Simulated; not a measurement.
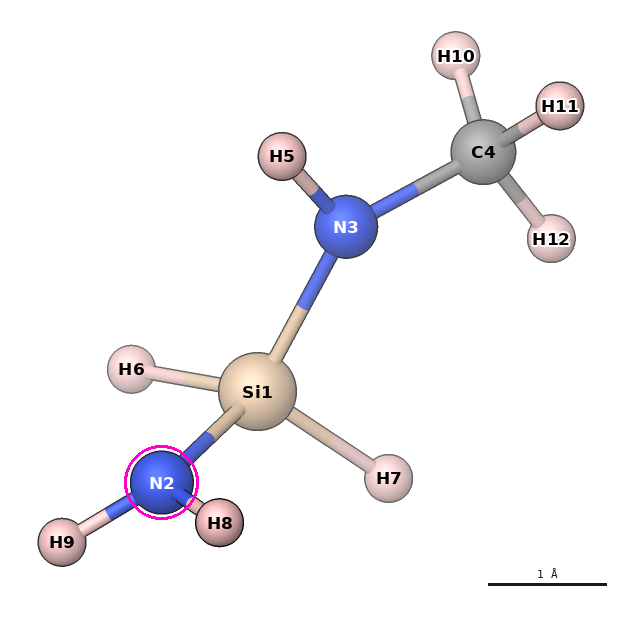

Orthographic view. Depth is shown by fading: the farther an atom, the more it takes the colour of the background. The computed structure is the end point of a PBE0-D4/def2-TZVP optimisation.

Question: Which atoms are bonded to the circled atom?

Answer: The circled atom is N2; it is bonded to Si1, H8, H9.

Question: Of C4 and H10, which is nearer the viewer?

Answer: C4; the bond to H10 points away from the viewer, so it looks shorter than its 1.10 Å.

Question: Which atom is nearest the viewer?

Answer: H8, 1.7 Å in front of the mean position.

Question: What is the shortest path along bonds from the circled atom to H12?

Answer: N2–Si1–N3–C4–H12, 4 bonds; through space the two are 4.31 Å apart.

Run time: the PBE0-D4/def2-TZVP run behind this (12 atoms in its input) took 52 s of wall time on 4 threads of Arm Neoverse V2. The host was shared, so the time is rough. The program was a development build.
